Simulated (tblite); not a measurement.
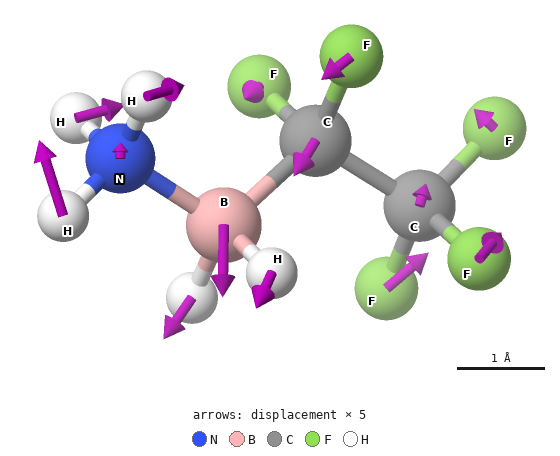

A relaxation of C2H5BF5N. The starting structure is drawn; purple arrows show the displacements, 5 times their true length. The two geometries are superimposed by the best rigid fit.

Style: ball-and-stick. Shown at a tilt.

Method: GFN2-xTB geometry optimisation, gas phase (tblite 0.8.0). 

Describe the change and its energy.

Answer. An H atom moves most after the best rigid fit: 0.18 Å. Largest moves by element: H 0.18 Å, B 0.17 Å, F 0.13 Å, C 0.11 Å, N 0.04 Å. Among the contacts that change: B–N 1.521 → 1.619 Å, C–F 1.386 → 1.338 Å, H–N 1.056 → 1.015 Å, B–H 1.213 → 1.180 Å. Bond angles that change, for instance: N–B–C 111.7° → 101.6°, H–B–H 107.8° → 115.7°, F–C–F 107.9° → 103.3°. The energy falls by 11.0 kcal/mol in 35 geometry steps. The run took 0.3 s on 1 thread of Arm Neoverse N1, with other jobs on the host.
